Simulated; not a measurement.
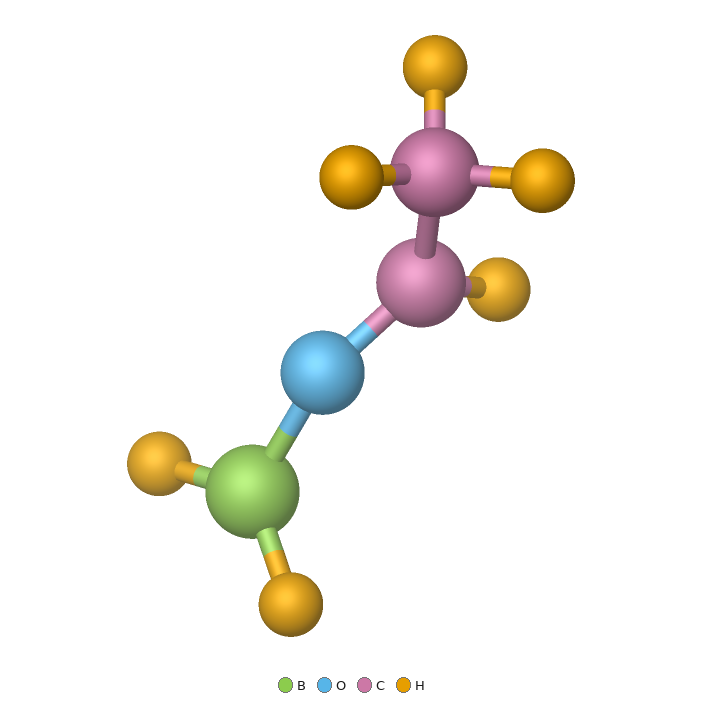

State: charge +1, singlet. Computed geometry: PBE0-D4/def2-TZVP optimisation. No frequency run is at hand to confirm it as a minimum. Properties computed with RKS PBE0-D4/def2-TZVPP.

**What is the HOMO–LUMO gap?**

6.93 eV.

**Give the HOMO energy (Kohn–Sham orbital) at this level.**

−15.16 eV.

**Estimate the dispersion correction.**

−8.9 kJ/mol.

Time and hardware: the PBE0-D4/def2-TZVPP run behind this (10 atoms in its input) took 6.5 s of wall time on 2 threads of Arm Neoverse V2. The host was shared, so the time is rough. The program was a development build.
